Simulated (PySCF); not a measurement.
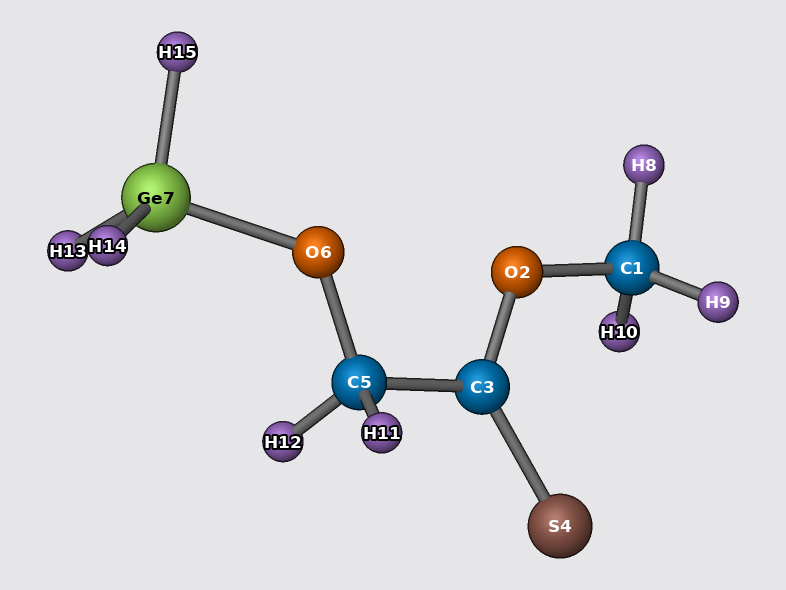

The questions are on isotropic NMR shieldings of the C atoms. Geometry: an end point of a reaction path computed with GFN2-xTB. Level of theory: GIAO PBE0/pcSseg-1 NMR shielding, non-relativistic, gas phase (PySCF 2.14.0).

Give the isotropic NMR shieldings of the C atoms atom by atom.

| atom | σ (ppm) |
| --- | --- |
| C1 | 127.1 |
| C3 | −43.9 |
| C5 | 108.4 |

Timing: the PBE0/pcSseg-1 NMR shielding run behind this (15 atoms in its input) took 27 s (wall time) on one thread of Intel Xeon Platinum 8581C, with a peak memory of 0.91 GiB. The host was shared with other jobs.
